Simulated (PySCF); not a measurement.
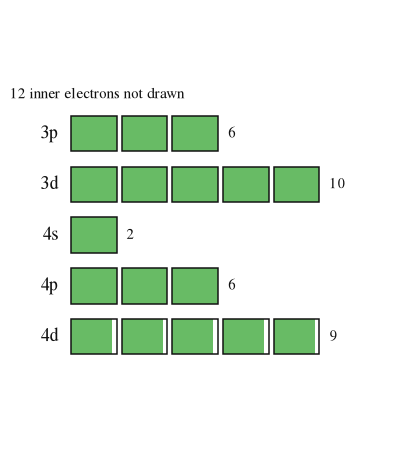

Figure 1. The outer shells of the nominal configuration: a box for each of the 2l + 1 orbitals, shaded by the share of the shell that is filled, with the electron count at the right.

## Pd⁺: atomic calculation

- system: Pd⁺, configuration 1s2 2s2 2p6 3s2 3p6 3d10 4s2 4p6 4d9, multiplicity 2.
- method: unrestricted PBE, jorge-DZP-DKH, spin-free X2C-1e, Gaussian nucleus (PySCF)

## Log (extracts)
```
damping factor = 0
level_shift factor = 0
DIIS = <class 'pyscf.scf.diis.CDIIS'>
diis_start_cycle = 1
diis_space = 10
diis_damp = 0
SCF conv_tol = 1e-09
SCF conv_tol_grad = None
number electrons alpha = 23  beta = 22
XC functionals = PBE
    J. P. Perdew, K. Burke, and M. Ernzerhof.,  Phys. Rev. Lett. 77, 3865 (1996)
    J. P. Perdew, K. Burke, and M. Ernzerhof.,  Phys. Rev. Lett. 78, 1396 (1997)
    J. P. Perdew, K. Burke, and M. Ernzerhof.,  Phys. Rev. Lett. 77, 3865 (1996)
    J. P. Perdew, K. Burke, and M. Ernzerhof.,  Phys. Rev. Lett. 78, 1396 (1997)
cycle= 1 E= -5041.99130750436  delta_E= -0.0212  |g|= 0.0358  |ddm|= 0.257
cycle= 2 E= -5041.99141156933  delta_E= -0.000104  |g|= 0.0166  |ddm|= 0.0456
cycle= 3 E= -5041.99146849381  delta_E= -5.69e-05  |g|= 0.00464  |ddm|= 0.0174
cycle= 4 E= -5041.99147573478  delta_E= -7.24e-06  |g|= 0.000535  |ddm|= 0.00448
cycle= 5 E= -5041.99147584365  delta_E= -1.09e-07  |g|= 1.43e-05  |ddm|= 0.000498
cycle= 6 E= -5041.99147584377  delta_E= -1.2e-10  |g|= 5.16e-07  |ddm|= 2.25e-05
converged SCF energy = -5041.99147584377  <S^2> = 0.75178919  2S+1 = 2.0017884
```

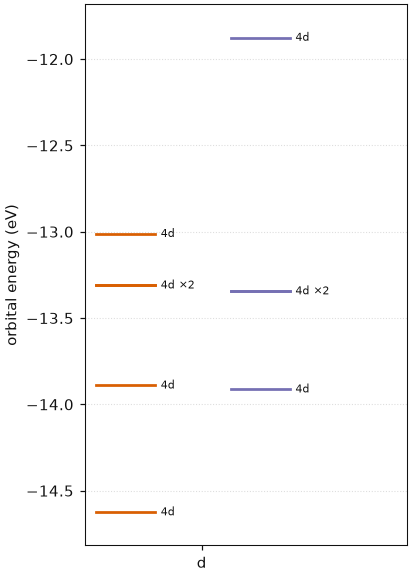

Figure 2. Orbital energies of the mean field, from the top down to −14.6 eV, by angular momentum, α spin at the left of each column and β at the right; ×n counts the orbitals under one label. The highest filled orbital is 4d β at −11.9 eV, the lowest empty one d β at −11.1 eV.

## Input
```python
from pyscf import gto, scf, dft, mp, cc
import basis_set_exchange as bse
mol = gto.M(atom="Pd 0 0 0", charge=1, spin=1, symmetry="D2h",
            basis=gto.basis.parse(bse.get_basis("jorge-DZP-DKH", elements=["Pd"], fmt="nwchem", header=False)),
            nucmod="G")
mf = dft.UKS(mol, xc="PBE").sfx2c1e()
mf.irrep_nelec = {'Ag': (8, 7), 'B1g': (2, 2), 'B2g': (2, 2), 'B3g': (2, 2), 'B1u': (3, 3), 'B2u': (3, 3), 'B3u': (3, 3)}
mf.kernel()
```

The script is an equivalent of what the driver set up; the driver started from orbitals of its own, so the log can be shorter than this script's would be, and it computed the properties (radii, ⟨L²⟩, response) afterwards. It also set what the script leaves out: ang = 14. It held the occupations shell by shell, which the script's counts by irreducible representation don't always enforce.

Launched within a batch (the task file carries these settings):
```bash
OMP_NUM_THREADS=1 python <driver script> TASK.json OUT
```

## Outcome

```
      quantity                                                                 value
       outcome                                                             converged
  total energy                                                    −5041.9915 hartree
          ⟨S²⟩                                                                 0.752
          ⟨L²⟩                                                                  6.02
SCF iterations                                                                     6
      hardware  1 thread of Arm Neoverse N1, 45 GiB of memory available, shared host
```

## What is odd here

The input is odd on purpose: angular grid far too coarse. The program ran to the end. Its numbers are those of this setting; this run alone doesn't show how far the oddity moves them.

Timing: the PySCF run behind this needed 0.14 s of wall time on one thread of Arm Neoverse N1. The machine was shared with other jobs. Work shared with other runs, such as the integrals, isn't counted.
